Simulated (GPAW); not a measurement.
# Alpha-Al2Se3 ferroelectric layer monolayer: work function by functional and basis, part 2 of 3

How far do functional and basis move the work function of alpha-Al2Se3 ferroelectric layer monolayer? Where a layer proves gapped, the work function hangs on where the smearing puts the Fermi level, and the band edges take its place.

GPAW 26.7.0; GPAW, PAW setups; layer in a repeated cell with vacuum, relaxation of atoms and in-plane cell (the session's first sound run).

So far, upper work function (eV): step 3 (the slab's potential, PBE, GPAW) 5.63; step 4 (GPAW, PAW setups) 5.83.

## (5) Self-consistent run: xc = "LDA"

Level of this step: GPAW, PAW setups; slab in vacuum (GPAW).

The same geometry under LDA, to see how far the functional moves the levels against the vacuum.

File run.py:

```python
import json
import numpy as np
from ase import Atoms
from gpaw import GPAW, PW

slab = Atoms(
    ['Se', 'Al', 'Se', 'Al', 'Se'],
    positions=[
        [-0.00000, -0.00000, 7.00000],
        [-0.00000, 2.18803, 8.13295],
        [-0.00000, 2.18803, 10.46756],
        [1.89489, 1.09402, 12.04588],
        [0.00000, 0.00000, 13.27187]],
    cell=[[3.78978, -0.0, 0.0], [-1.89489, 3.28205, 0.0], [0.0, 0.0, 20.2719]],
    pbc=[True, True, False])

slab.calc = GPAW(mode=PW(400), xc='LDA', kpts={'size': (9, 9, 1), 'gamma': True},
                 occupations={'name': 'fermi-dirac', 'width': 0.05}, nbands='200%',
                 convergence={'density': 1e-05}, maxiter=200,
                 poissonsolver={'dipolelayer': 'xy'},
                 symmetry={'tolerance': 1e-3}, txt='slab.txt')
result = {}
energy = slab.get_potential_energy()
fermi = slab.calc.get_fermi_level()
v = slab.calc.get_electrostatic_potential().mean((0, 1)) - fermi
n = slab.calc.get_pseudo_density().mean((0, 1))
L = slab.cell[2, 2]
z = np.arange(len(v)) * L / len(v)
low, high = slab.positions[:, 2].min(), slab.positions[:, 2].max()
below, above = np.interp([low - 4.8, high + 4.8], z, v)
slopes = [np.interp(x, z, np.gradient(v, z)) for x in (low - 4.8, high + 4.8)]
eps = np.array([[slab.calc.get_eigenvalues(k, s) for k in range(len(slab.calc.get_ibz_k_points()))]
                for s in range(slab.calc.get_number_of_spins())]) - fermi
top, bottom = eps[eps < 0].max(), eps[eps > 0].min()
dipole = slab.get_dipole_moment()[2]
print(f'energy {energy:.4f} eV, Fermi level {fermi:.4f} eV, dipole {dipole:.5f} e A')
print(f'potential 4.8 A off the faces, from the Fermi level: lower {below:.4f} eV, upper {above:.4f} eV')
print(f'slope of the potential there: lower {slopes[0]:.5f}, upper {slopes[1]:.5f} eV/A')
print(f'nearest levels on the mesh: {top:.4f} and {bottom:.4f} eV')
print('magnetic moment', round(slab.get_magnetic_moment(), 3))
result.update(energy=energy, fermi=fermi, dipole=dipole, below=below, above=above, slopes=slopes, edges=[top, bottom],
              z=z.tolist(), v=v.tolist(), n=n.tolist(), positions=slab.positions.tolist(),
              forces=slab.get_forces(apply_constraint=False).tolist(), moments=slab.get_magnetic_moments().tolist())
json.dump(result, open('result.json', 'w'))
```

The run is started by

```
OMP_NUM_THREADS=1 OPENBLAS_NUM_THREADS=1 python run.py
```

What it wrote:

```text
energy -24.7102 eV, Fermi level -0.3084 eV, dipole -0.11743 e A
potential 4.8 A off the faces, from the Fermi level: lower 4.1777 eV, upper 5.8895 eV
slope of the potential there: lower -0.00007, upper 0.00012 eV/A
nearest levels on the mesh: -0.8003 and 0.7563 eV
magnetic moment 0.0
```

Elapsed: 32 s, on 1 thread of AMD EPYC 7R13 (Zen 3), shared host; peak memory 0.2 GiB.

This step gave:

| Item | Value |
| --- | --- |
| dipole along the normal | -0.1174 e·Å |
| levels nearest the Fermi level on the mesh | -0.8003, 0.7563 eV from the Fermi level |
| upper work function | 5.890 eV |
| lower work function | 4.178 eV |
| upper ionisation energy | 6.690 eV |

The electrostatic potential energy of an electron (without an applied field's), less the Fermi level, planar mean oscillates, so the rows of the table below give means over windows of 2 Å about each position, cut where the curve ends. Its maxima inside the range that stand out by 2 % of the span (Å: eV): 7.7: -8.72, 9.4: 1.81, 11.3: -2.69, 12.6: -5.93, 18.5: 5.89. Its minima: 7.1: -16.7, 8.0: -9.59, 10.5: -14.3, 12.0: -8.01, 13.2: -14.6.

Table of electrostatic potential energy of an electron (without an applied field's), less the Fermi level, planar mean by z; means over each step:

```
z (Å)  electrostatic potential energy of an electron (without an applied field's), less the Fermi level, planar mean (eV)
    0                                                                                                                4.34
    2                                                                                                                4.18
    4                                                                                                                4.16
    6                                                                                                               -1.36
    8                                                                                                               -8.42
   10                                                                                                               -4.83
   12                                                                                                               -6.00
   14                                                                                                               -2.18
   16                                                                                                                5.85
   18                                                                                                                5.89
   20                                                                                                                5.82
```

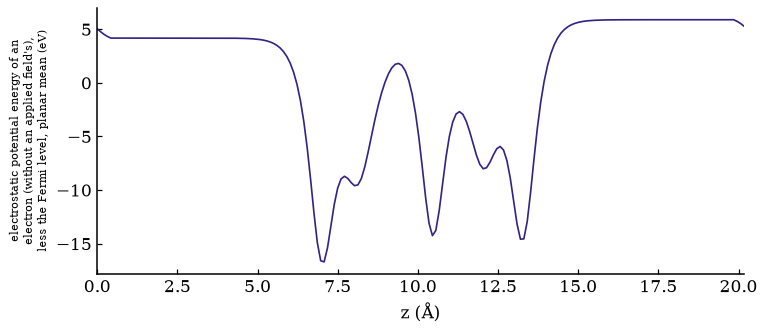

Electrostatic potential energy of an electron (without an applied field's), less the Fermi level, planar mean, plotted against z.

The highest filled level lies 0.800 eV under the Fermi level, so the ionisation energy from the upper face is 5.890 + 0.800 = 6.690 eV, against 6.481 eV in the base run.

## (6) Self-consistent run: xc = "RPBE"

The same geometry under RPBE, to see how far the functional moves the levels against the vacuum.

run.py, as its differences from that of step 5:

```diff
@@ -16,3 +16,3 @@
 
-slab.calc = GPAW(mode=PW(400), xc='LDA', kpts={'size': (9, 9, 1), 'gamma': True},
+slab.calc = GPAW(mode=PW(400), xc='RPBE', kpts={'size': (9, 9, 1), 'gamma': True},
                  occupations={'name': 'fermi-dirac', 'width': 0.05}, nbands='200%',
```

What it wrote:

```text
energy -20.5945 eV, Fermi level 0.1001 eV, dipole -0.12294 e A
potential 4.8 A off the faces, from the Fermi level: lower 3.7453 eV, upper 5.5373 eV
slope of the potential there: lower -0.00010, upper 0.00014 eV/A
nearest levels on the mesh: -0.8798 and 0.8733 eV
magnetic moment 0.0
```

It took 30 s on 1 thread; peak memory 0.2 GiB.

This step gave:

```
dipole along the normal                    : -0.1229 e·Å
levels nearest the Fermi level on the mesh : -0.8798, 0.8733 eV from the Fermi level
upper work function                        : 5.537 eV
lower work function                        : 3.745 eV
upper ionisation energy                    : 6.417 eV
```

The electrostatic potential energy of an electron (without an applied field's), less the Fermi level, planar mean oscillates, so the rows of the table below give means over windows of 1 Å about each position, cut where the curve ends. Its maxima inside the range that stand out by 2 % of the span (Å: eV): 7.7: -9.19, 9.4: 1.37, 11.3: -3.12, 12.6: -6.33, 18.3: 5.54. Its minima: 7.1: -17.2, 8.0: -10.1, 10.5: -14.7, 12.0: -8.42, 13.2: -15.0.

Electrostatic potential energy of an electron (without an applied field's), less the Fermi level, planar mean against z; means over each step:

```
z (Å)  electrostatic potential energy of an electron (without an applied field's), less the Fermi level, planar mean (eV)
    0                                                                                                                4.08
    1                                                                                                                3.75
    2                                                                                                                3.75
    3                                                                                                                3.75
    4                                                                                                                3.74
    5                                                                                                                3.58
    6                                                                                                               0.638
    7                                                                                                               -13.1
    8                                                                                                               -9.19
    9                                                                                                               -1.01
   10                                                                                                               -5.91
   11                                                                                                               -6.93
   12                                                                                                               -6.97
   13                                                                                                               -10.8
   14                                                                                                              -0.740
   15                                                                                                                5.17
   16                                                                                                                5.52
   17                                                                                                                5.54
   18                                                                                                                5.54
   19                                                                                                                5.54
   20                                                                                                                5.41
```

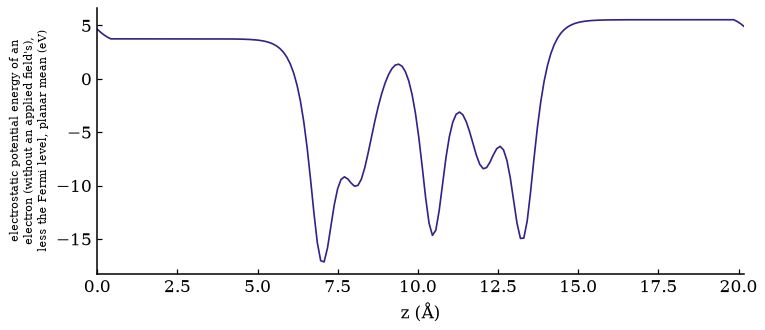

Electrostatic potential energy of an electron (without an applied field's), less the Fermi level, planar mean against z.

The highest filled level lies 0.880 eV under the Fermi level, so the ionisation energy from the upper face is 5.537 + 0.880 = 6.417 eV, against 6.481 eV in the base run.

## (7) Self-consistent run: xc = "vdW-DF2"

The same geometry under vdW-DF2, to see how far the functional moves the levels against the vacuum (the van der Waals functionals take revPBE setups).

run.py, as its differences from that of step 6:

```diff
@@ -16,3 +16,3 @@
 
-slab.calc = GPAW(mode=PW(400), xc='RPBE', kpts={'size': (9, 9, 1), 'gamma': True},
+slab.calc = GPAW(mode=PW(400), xc='vdW-DF2', kpts={'size': (9, 9, 1), 'gamma': True},
                  occupations={'name': 'fermi-dirac', 'width': 0.05}, nbands='200%',
```

What it wrote:

```text
energy -263.8705 eV, Fermi level -0.2863 eV, dipole -0.12114 e A
potential 4.8 A off the faces, from the Fermi level: lower 4.3132 eV, upper 6.0791 eV
slope of the potential there: lower -0.00048, upper 0.00043 eV/A
nearest levels on the mesh: -0.7724 and 0.6751 eV
magnetic moment 0.0
```

It took 58 s on 1 thread; peak memory 0.36 GiB.

This step gave:

```
dipole along the normal                    : -0.1211 e·Å
levels nearest the Fermi level on the mesh : -0.7724, 0.6751 eV from the Fermi level
upper work function                        : 6.079 eV
lower work function                        : 4.313 eV
upper ionisation energy                    : 6.851 eV
```

The electrostatic potential energy of an electron (without an applied field's), less the Fermi level, planar mean oscillates, so the rows of the table below give means over windows of 2 Å about each position, cut where the curve ends. Its maxima inside the range that stand out by 2 % of the span (Å: eV): 7.7: -8.95, 9.4: 1.44, 11.3: -3.04, 12.6: -6.18, 18.9: 6.08. Its minima: 7.1: -16.9, 8.0: -9.88, 10.5: -14.5, 12.0: -8.37, 13.2: -14.8.

The electrostatic potential energy of an electron (without an applied field's), less the Fermi level, planar mean by z; means over each step:

```
z (Å)  electrostatic potential energy of an electron (without an applied field's), less the Fermi level, planar mean (eV)
    0                                                                                                                4.48
    2                                                                                                                4.31
    4                                                                                                                4.29
    6                                                                                                               -1.41
    8                                                                                                               -8.72
   10                                                                                                               -5.14
   12                                                                                                               -6.31
   14                                                                                                               -2.23
   16                                                                                                                6.02
   18                                                                                                                6.08
   20                                                                                                                6.01
```

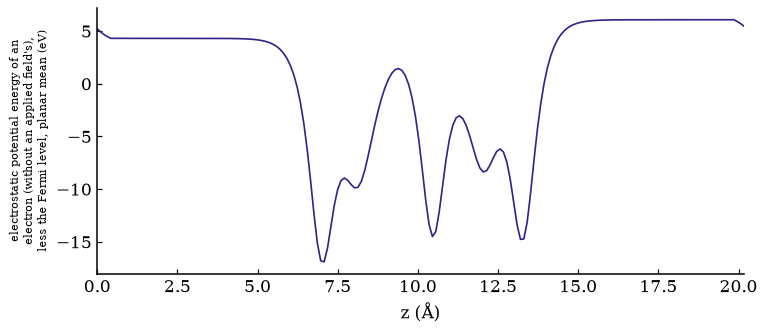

Electrostatic potential energy of an electron (without an applied field's), less the Fermi level, planar mean, plotted against z.

The highest filled level lies 0.772 eV under the Fermi level, so the ionisation energy from the upper face is 6.079 + 0.772 = 6.851 eV, against 6.481 eV in the base run.

## (8) Self-consistent run: xc = "revPBE"

The same geometry under revPBE, to see how far the functional moves the levels against the vacuum.

run.py, as its differences from that of step 7:

```diff
@@ -16,3 +16,3 @@
 
-slab.calc = GPAW(mode=PW(400), xc='vdW-DF2', kpts={'size': (9, 9, 1), 'gamma': True},
+slab.calc = GPAW(mode=PW(400), xc='revPBE', kpts={'size': (9, 9, 1), 'gamma': True},
                  occupations={'name': 'fermi-dirac', 'width': 0.05}, nbands='200%',
```

What it wrote:

```text
energy -20.7621 eV, Fermi level 0.0848 eV, dipole -0.12244 e A
potential 4.8 A off the faces, from the Fermi level: lower 3.7516 eV, upper 5.5363 eV
slope of the potential there: lower -0.00010, upper 0.00014 eV/A
nearest levels on the mesh: -0.8731 and 0.8663 eV
magnetic moment 0.0
```

The job ended after 27 s (1 thread; peak memory 0.2 GiB).

This step gave:

* dipole along the normal: -0.1224 e·Å
* levels nearest the Fermi level on the mesh: -0.8731, 0.8663 eV from the Fermi level
* upper work function: 5.536 eV
* lower work function: 3.752 eV
* upper ionisation energy: 6.409 eV

The highest filled level lies 0.873 eV under the Fermi level, so the ionisation energy from the upper face is 5.536 + 0.873 = 6.409 eV, against 6.481 eV in the base run.

## (9) Real-space grid: mode = "fd"

A real-space grid is a second complete basis, so it checks the plane-wave result.

run.py, as its differences from that of step 8:

```diff
@@ -3,3 +3,3 @@
 from ase import Atoms
-from gpaw import GPAW, PW
+from gpaw import GPAW
 
@@ -16,3 +16,3 @@
 
-slab.calc = GPAW(mode=PW(400), xc='revPBE', kpts={'size': (9, 9, 1), 'gamma': True},
+slab.calc = GPAW(mode='fd', h=0.18, xc='PBE', kpts={'size': (9, 9, 1), 'gamma': True},
                  occupations={'name': 'fermi-dirac', 'width': 0.05}, nbands='200%',
```

What it wrote:

```text
energy -21.9745 eV, Fermi level -4.7535 eV, dipole -0.12060 e A
potential 4.8 A off the faces, from the Fermi level: lower 3.8762 eV, upper 5.6308 eV
slope of the potential there: lower -0.00009, upper 0.00008 eV/A
nearest levels on the mesh: -0.8490 and 0.8438 eV
magnetic moment 0.0
```

It took 1.9 min on 1 thread; peak memory 0.55 GiB.

This step gave:

* dipole along the normal: -0.1206 e·Å
* levels nearest the Fermi level on the mesh: -0.8490, 0.8438 eV from the Fermi level
* upper work function: 5.631 eV
* lower work function: 3.876 eV
* upper ionisation energy: 6.480 eV

The electrostatic potential energy of an electron (without an applied field's), less the Fermi level, planar mean oscillates, so the rows of the table below give means over windows of 1 Å about each position, cut where the curve ends. Its maxima inside the range that stand out by 2 % of the span (Å: eV): 7.7: -9.04, 9.4: 1.50, 11.3: -3.00, 12.6: -6.23. Its minima: 7.1: -17.1, 8.1: -9.93, 10.5: -14.5, 12.0: -8.30, 13.2: -15.0.

Electrostatic potential energy of an electron (without an applied field's), less the Fermi level, planar mean against z; means over each step:

```
z (Å)  electrostatic potential energy of an electron (without an applied field's), less the Fermi level, planar mean (eV)
    0                                                                                                                3.96
    1                                                                                                                3.88
    2                                                                                                                3.88
    3                                                                                                                3.88
    4                                                                                                                3.87
    5                                                                                                                3.71
    6                                                                                                               0.794
    7                                                                                                               -13.0
    8                                                                                                               -9.05
    9                                                                                                              -0.837
   10                                                                                                               -5.79
   11                                                                                                               -6.80
   12                                                                                                               -6.85
   13                                                                                                               -10.7
   14                                                                                                              -0.641
   15                                                                                                                5.27
   16                                                                                                                5.61
   17                                                                                                                5.63
   18                                                                                                                5.63
   19                                                                                                                5.63
   20                                                                                                                5.63
```

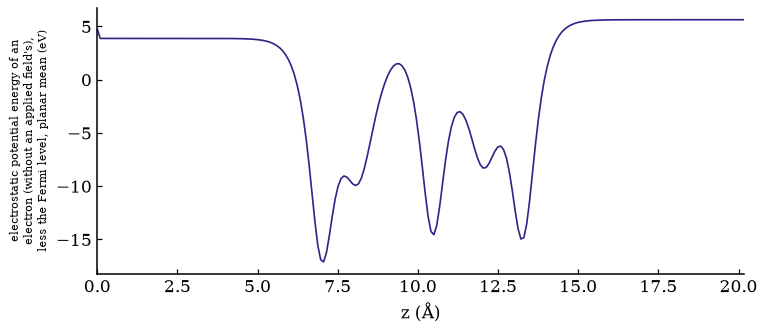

Electrostatic potential energy of an electron (without an applied field's), less the Fermi level, planar mean, plotted against z.

The highest filled level lies 0.849 eV under the Fermi level, so the ionisation energy from the upper face is 5.631 + 0.849 = 6.480 eV, against 6.481 eV in the base run.

[end of part 2 of 3]

[Logs are printed without paths, hosts, clocks, repeated set-up lines and the standing remarks that a program may print on its own settings, such as how far it seeks lower states.]

[Hosts, paths, dates, database ids (printed as entryN), source tags and the programs' standing remarks are cut or masked in the printed files.]
